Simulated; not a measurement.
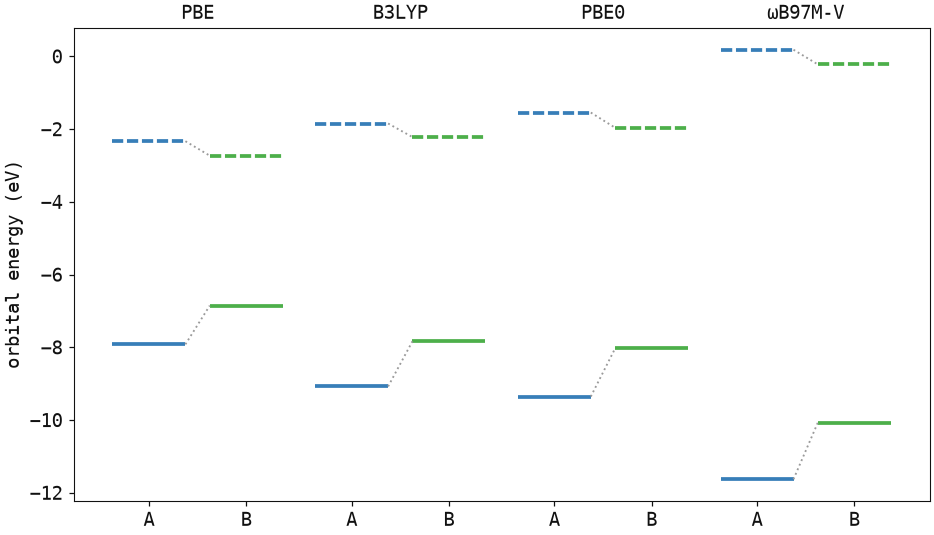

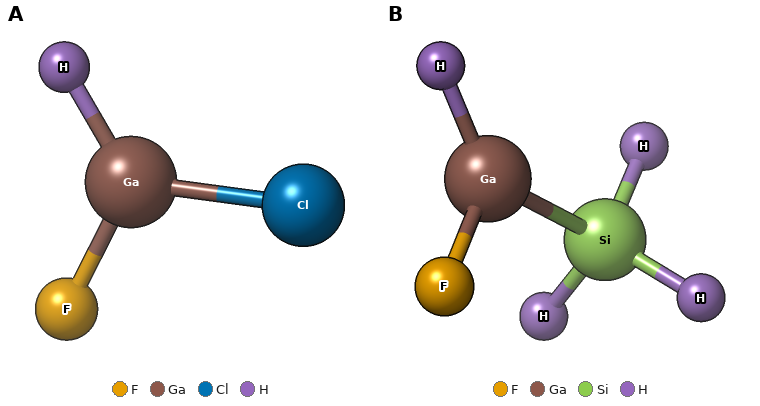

One change: A, GaHClF (SMILES [F][GaH][Cl]), becomes B, GaSiH₄F (SMILES [F][GaH][SiH3]). Cl on Ga is replaced by SiH₃. HOMO (solid) and LUMO (dashed) computed in def2-TZVPP at PBE0-D4/def2-TZVP geometries, both minima by their frequencies, gas phase. Empty levels above zero depend strongly on the basis.

**What does the change do to HOMO and LUMO?**

PBE: the HOMO rises by 1.07 eV, the LUMO falls by 0.40 eV, and the separation goes from 5.59 to 4.12 eV. B3LYP: the HOMO rises by 1.24 eV, the LUMO falls by 0.37 eV, and the separation goes from 7.23 to 5.62 eV. PBE0: the HOMO rises by 1.32 eV, the LUMO falls by 0.42 eV, and the separation goes from 7.81 to 6.07 eV. ωB97M-V: the HOMO rises by 1.56 eV, the LUMO falls by 0.40 eV, and the separation goes from 11.81 to 9.85 eV.

**Do the functionals agree on the effect?**

They agree on the direction for both levels; the HOMO shift lies between 1.07 and 1.56 eV and the LUMO shift between −0.42 and −0.37 eV, while the separations themselves differ by up to 6.2 eV between functionals.
